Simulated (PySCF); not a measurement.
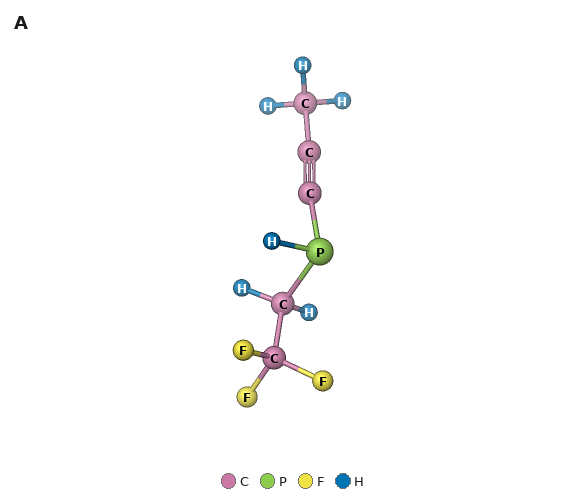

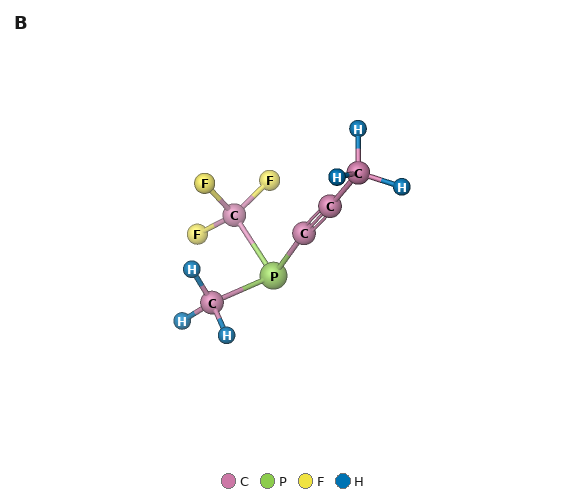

Distant atoms are faded towards the background colour. The computed structure is the end point of a GFN2-xTB optimisation. No frequency run is at hand to confirm it as a minimum.

How are A and B related: the same structure turned, mirror images, conformers, diastereomers or constitutional isomers?

They are constitutional isomers of C5H6F3P: A is CC#CPCC(F)(F)F, B is CC#CP(C)C(F)(F)F

Of two timed runs behind this (inputs of 15 atoms), the shorter took 49 s of wall time and the longer 66 s, on one thread of Arm Neoverse V2. The hosts were shared with other jobs.
